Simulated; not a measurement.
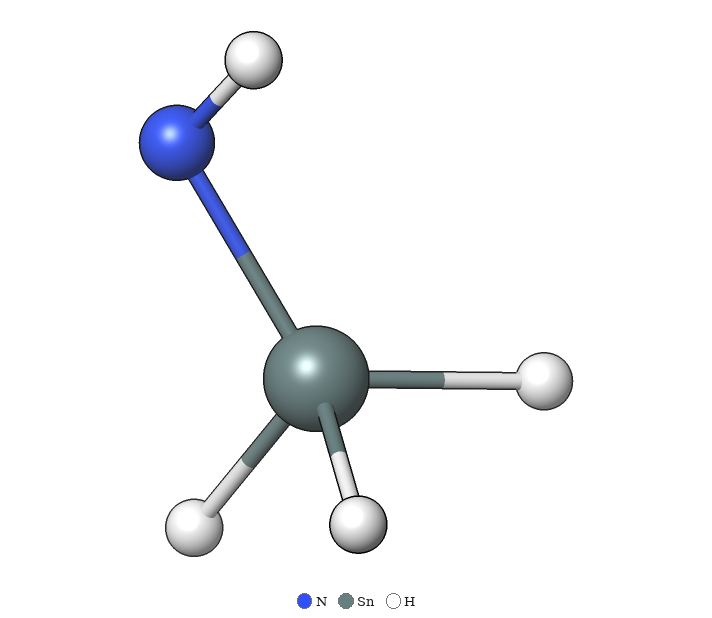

State: charge −1, singlet. The geometry was computed by an optimisation with PBE0-D4/def2-TZVPD. No frequency run is at hand to confirm it as a minimum.

Give the structural formula.

SMILES: [NH-][SnH3]

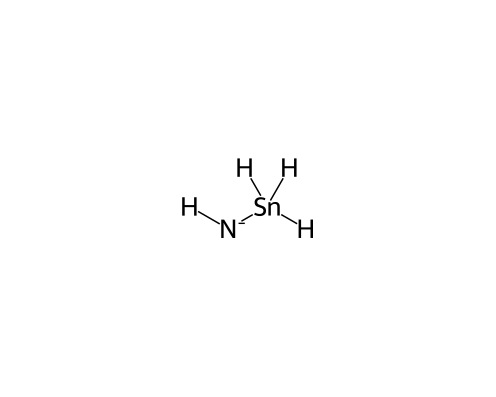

Cost: the PBE0-D4/def2-TZVPD relaxation behind this (6 atoms in its input) needed 11 s (wall time) on 2 threads of Arm Neoverse V2. The host was shared, so the time is rough. The program was a development build.
